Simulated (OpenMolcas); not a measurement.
# Run report: CH3In, excited-state calculation (part 1 of 2)

- system: CH3In
- method: CASPT2/ANO-R1, sfX2C (OpenMolcas 26.06)

Some settings of this run were made unusual or wrong on purpose. The geometry comes from this level: PBE0-D4/def2-TZVP.

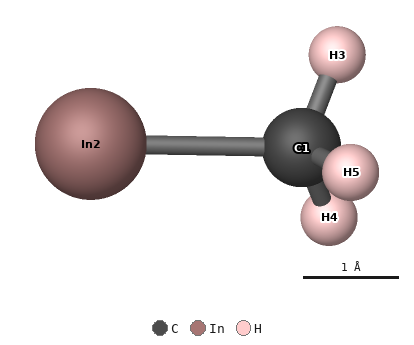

*The input geometry (ball-and-stick view, seen on its broad side; atoms are numbered from 1 in the order of the input). Sticks mark near contacts.*

Bond lengths as drawn: C–H 1.10 Å and C–In 2.24 Å.

Input:
```
* CH3In CASPT2
>>> EXPORT MOLCAS_PRINT=2
&GATEWAY
Coord = geom.xyz
Basis = ANO-R1
Group = NoSym
RICD
&SEWARD
&RASSCF
FileOrb = $CurrDir/step2.RasOrb
Spin = 1
Nactel = 2 0 0
Inactive = 28
Ras2 = 2
CIRoot = 2 2 1
OrbListing = Nothing
Electrons=6
&CASPT2
Multistate = all
```

File geom.xyz:
```
5

C     -0.182770     0.073150    -0.070580
In     1.772750    -0.709460     0.684610
H     -0.972960    -0.040920     0.680150
H     -0.502560    -0.460530    -0.972760
H     -0.114460     1.137770    -0.321410
```

Machine: 1 thread of Intel Xeon (Granite Rapids), 64 GiB of memory available, shared host.

Run as:
```bash
export MOLCAS_MEM=1860
pymolcas step13.input > step13.log
```

Output:
```
--- Start Module: gateway ---

                                              &GATEWAY

                       available to each process: 1.9 GB of memory, 1 thread

++    Symmetry information:
      ---------------------

                    Character Table for C1

                             E
                    a        1  x, y, xy, Rz, z, xz, Ry, yz, Rx, I
--

++    Basis set information:
      ----------------------

      Basis set label: C.ANO-R...3S2P1D.

      Electronic valence basis set:
      ------------------
      Associated Effective Charge   6.000000 au
      Associated Actual Charge      6.000000 au
      Nuclear Model: Finite nucleus - Gaussian distribution
        Gaussian exponent, Xi/bohr**(-2):  6.80775E+08

      Shell  nPrim  nBasis  Cartesian Spherical Contaminant
         s      12       3        X
         p       7       2        X
         d       3       1                 X

      Basis set label: IN.ANO-R...6S5P3D1F.

      Electronic valence basis set:
      ------------------
      Associated Effective Charge  49.000000 au
      Associated Actual Charge     49.000000 au
      Nuclear Model: Finite nucleus - Gaussian distribution
        Gaussian exponent, Xi/bohr**(-2):  1.95486E+08

      Shell  nPrim  nBasis  Cartesian Spherical Contaminant
         s      23       6        X
         p      18       5        X
         d      12       3                 X
         f       6       1                 X

      Basis set label: H.ANO-R...2S1P.

      Electronic valence basis set:
      ------------------
      Associated Effective Charge   1.000000 au
      Associated Actual Charge      1.000000 au
      Nuclear Model: Finite nucleus - Gaussian distribution
        Gaussian exponent, Xi/bohr**(-2):  2.12482E+09

      Shell  nPrim  nBasis  Cartesian Spherical Contaminant
         s       7       2        X
         p       4       1        X
--

++    Molecular structure info:
      -------------------------

                    ************************************************
                    **** Cartesian Coordinates / bohr, angstrom ****
                    ************************************************

     Center  Label                x              y              z                     x              y              z
        1      C1              -0.345385       0.138233      -0.133377             -0.182770       0.073150      -0.070580
        2      IN2              3.350012      -1.340685       1.293725              1.772750      -0.709460       0.684610
        3      H3              -1.838628      -0.077328       1.285297             -0.972960      -0.040920       0.680150
        4      H4              -0.949701      -0.870276      -1.838250             -0.502560      -0.460530      -0.972760
        5      H5              -0.216298       2.150074      -0.607377             -0.114460       1.137770      -0.321410

                    ***************************************
                    *    InterNuclear Distances / bohr    *
                    ***************************************

               1 C1            2 IN2           3 H3            4 H4            5 H5
    1 C1       0.000000
    2 IN2      4.228449        0.000000
    3 H3       2.070960        5.340237        0.000000
    4 H4       2.070961        5.340233        3.342978        0.000000
    5 H5       2.070952        5.340239        3.342976        3.342968        0.000000

                    *******************************************
                    *    InterNuclear Distances / angstrom    *
                    *******************************************

               1 C1            2 IN2           3 H3            4 H4            5 H5
    1 C1       0.000000
    2 IN2      2.237599        0.000000
    3 H3       1.095905        2.825932        0.000000
    4 H4       1.095905        2.825929        1.769028        0.000000
    5 H5       1.095900        2.825933        1.769027        1.769023        0.000000

                    **************************************
                    *    Valence Bond Angles / degree    *
                    **************************************
                          Atom centers                 Phi
                      3 H3       1 C1       4 H4       107.63
                      3 H3       1 C1       5 H5       107.63
                      4 H4       1 C1       5 H5       107.63
--

            Nuclear Potential Energy            106.64494663 au

--- Stop Module: gateway /rc=_RC_ALL_IS_WELL_ ---
--- Module gateway spent 6 seconds ---

--- Start Module: seward ---

                                              &SEWARD

                       available to each process: 1.9 GB of memory, 1 thread

               SEWARD will generate:
                  Multipole Moment integrals up to order  2
                  Kinetic Energy integrals
                  Nuclear Attraction integrals (finite nuclei - Gaussian type)
                  One-Electron Hamiltonian integrals
                  Velocity integrals
                  Relativistic X2C integrals
                  Orbital angular momentum around (  2.9074  -1.1636   1.1228 )
                  Velocity quadrupole around (  2.9074  -1.1636   1.1228 )
                  Atomic mean-field integrals
                  RI decomposed two-electron repulsion integrals stored Cholesky style
                   - acCD auxiliary basis
                   - CD Threshold:   1.00E-04

                   Integrals are discarded if absolute value <: 1.00E-14
                   Integral cutoff threshold is set to       <: 1.00E-16

            Nuclear Potential Energy            106.64494663 au

      Basis set specifications :
      Symmetry species         a
      Basis functions           72

--- Stop Module: seward /rc=_RC_ALL_IS_WELL_ ---
--- Module seward spent 2 seconds ---

--- Start Module: rasscf ---

                                              &RASSCF

                       available to each process: 1.9 GB of memory, 1 thread

      Header of the ONEINT file:
      --------------------------

      OrdInt status: non-squared

      Cartesian coordinates in angstrom:
      -----------------------------------------------------
      No.  Label        X            Y            Z
      -----------------------------------------------------
       1   C1        -0.18277000   0.07315000  -0.07058000
       2   IN2        1.77275000  -0.70946000   0.68461000
       3   H3        -0.97296000  -0.04092000   0.68015000
       4   H4        -0.50256000  -0.46053000  -0.97276000
       5   H5        -0.11446000   1.13777000  -0.32141000
      -----------------------------------------------------
      Nuclear repulsion energy =  106.64494663

++    Wave function specifications:
      -----------------------------

      Number of closed shell electrons          56
      Number of electrons in active shells       2
      Max number of holes in RAS1 space          0
      Max nr of electrons in RAS3 space          0
      Number of inactive orbitals               28
      Number of active orbitals                  2
      Number of secondary orbitals              42
      Spin quantum number                      0.0
      State symmetry                             1
--

++    Orbital specifications:
      -----------------------

      Symmetry species                           1
                                                 a
      Frozen orbitals                            0
      Inactive orbitals                         28
      Active orbitals                            2
      RAS1 orbitals                              0
      RAS2 orbitals                              2
      RAS3 orbitals                              0
      Secondary orbitals                        42
      Deleted orbitals                           0
      Number of basis functions                 72
--

++    CI expansion specifications:
      ----------------------------

      Number of CSFs                             3
      Number of spin combinations                3
      Number of determinants                     4
      Number of root(s) required                 2
      Root chosen for geometry opt.              2
      CI roots used                              1     2
      weights                                0.500 0.500
      highest root included in the CI            2
      max. size of the explicit Hamiltonian      3
--

++    Optimization specifications:
      ----------------------------

      RASSCF algorithm: LK RI/DF
      Maximum number of macro iterations       200
      Maximum number of SX iterations          100
      Threshold for RASSCF energy            1.000E-08
      Threshold for max MO rotation          1.000E-01
      Threshold for max BLB element          1.000E-04
      Level shift parameter                  5.000E-01
      Make Quasi-Newton update
--

      The MO-coefficients are taken from the file:
      step2.RasOrb
      Title: RASSCF average (pseudo-natural) orbitals

      Total molecular charge    0.00

      ************************************************************************************************************************
      *                                            Wave function control section                                             *
      ************************************************************************************************************************

                                         RASSCF iterations: Energy and convergence statistics
                                         ----------------------------------------------------

          iter iter root      energy       change     param      element    value   shift minimum  type update hh:mm:ss
 Nr of preliminary CI iterations:   1
      Total energies have been shifted. Add                -5000.00 au
        1   1    3    0  -917.89068630    0.00E+00   2.45E-06   25  33 1  2.38E-06   0.35   0.00    SX    NO    0:00:00
        2   1    2    0  -917.89068630   -1.37E-10  -1.54E-06   25  33 1  1.18E-06   0.35   0.00    SX    NO    0:00:00
        3   1    2    0  -917.89068630   -1.36E-11  -1.14E-06   29  33 1  7.58E-07   0.35   0.00    SX    NO    0:00:00
        4   1    2    0  -917.89068630    4.18E-11  -8.29E-07   29  33 1  4.75E-07   0.35   0.00    SX    NO    0:00:00
      Convergence after  4 iterations
        5   1    2    0  -917.89068630   -3.46E-11  -8.29E-07   29  33 1  2.94E-07   0.35   0.00    SX    NO    0:00:00

      ************************************************************************************************************************
                                                      Wave function printout:
                       occupation of active orbitals, and spin coupling of open shells (u,d: Spin up or down)
      ************************************************************************************************************************

      Note: transformation to natural orbitals
      has been made, which may change the order of the CSFs.

      printout of CI-coefficients larger than  0.05 for root  1
      energy=   -5917.942996
      conf/sym  11     Coeff  Weight
             1  20   0.99785 0.99571
             3  02  -0.06549 0.00429

      printout of CI-coefficients larger than  0.05 for root  2
      energy=   -5917.838376
      conf/sym  11     Coeff  Weight
             2  ud   1.00000 1.00000

      Natural orbitals and occupation numbers for root  1
      sym 1:   1.991423   0.008577

      Natural orbitals and occupation numbers for root  2
      sym 1:   1.002103   0.997897

      ************************************************************************************************************************
      *                                                    Final results                                                     *
      ************************************************************************************************************************

++    Final optimization conditions:
      ------------------------------

      Average CI energy                           -5917.89068630
      RASSCF energy for state  2                  -5917.83837648
      Super-CI energy                                -0.00000000
      RASSCF energy change                           -0.00000000
      Max change in MO coefficients               1.854E-06
      Max non-diagonal density matrix element    -8.295E-07
      Maximum BLB matrix element                  2.942E-07
      (orbital pair  29,  33 in symmetry   1)
      Norm of electronic gradient            9.467E-02
--

      Final state energy(ies):
      ------------------------

::    RASSCF root number  1 Total energy:  -5917.94299611
::    RASSCF root number  2 Total energy:  -5917.83837648
      Von Neumann Entropy (Root   1) =  0.03991

      Mulliken population analysis for root number:  1
      -----------------------------------------------

++    Molecular charges:
      ------------------

      Mulliken charges per centre
      ---------------------------

                C1      IN2     H3      H4      H5
      Total    6.6743 48.5248  0.9335  0.9359  0.9315

      N-E     -0.6743  0.4752  0.0665  0.0641  0.0685

      Total electronic charge=   58.000000

      Total            charge=   -0.000000
--

      Expectation values of various properties for root number:  1
      -----------------------------------------------------------

++    Molecular properties:
      ---------------------

      Charge (e):
                      =   -0.0000
      Dipole Moment (debye):
      Origin of the operator (angstrom)=    1.5386   -0.6157    0.5942
                   X= -1.7854E-01               Y=  7.5507E-02               Z= -7.0922E-02           Total=  2.0642E-01
      Quadrupole Moment (debye*angstrom):
      Origin of the operator (angstrom)=    1.5386   -0.6157    0.5942
                  XX= -3.8475E+01              XY=  3.5156E+00              XZ= -3.4257E+00              YY= -3.1036E+01
                  YZ=  1.3600E+00              ZZ= -3.0969E+01
      In traceless form (debye*angstrom)
                  XX= -7.4727E+00              XY=  5.2734E+00              XZ= -5.1386E+00              YY=  3.6866E+00
                  YZ=  2.0400E+00              ZZ=  3.7861E+00
--

      LoProp population analysis for root number:  1
      -----------------------------------------------

++    LoProp analysis:
      ----------------

++    Static properties:
      ------------------

      LoProp Charges per center

                   C1       IN2      H3       H4       H5
      Nuclear      6.0000  49.0000   1.0000   1.0000   1.0000
      Electronic  -7.0836 -48.6119  -0.7681  -0.7697  -0.7667

      Total       -1.0836   0.3881   0.2319   0.2303   0.2333
--

      Natural Bond Order analysis for root number:  1
```

The OpenMolcas run behind this (5 atoms in its input) took 11 s of wall time on one thread of Intel Xeon 6975P-C (Granite Rapids). The machine was shared with other jobs.
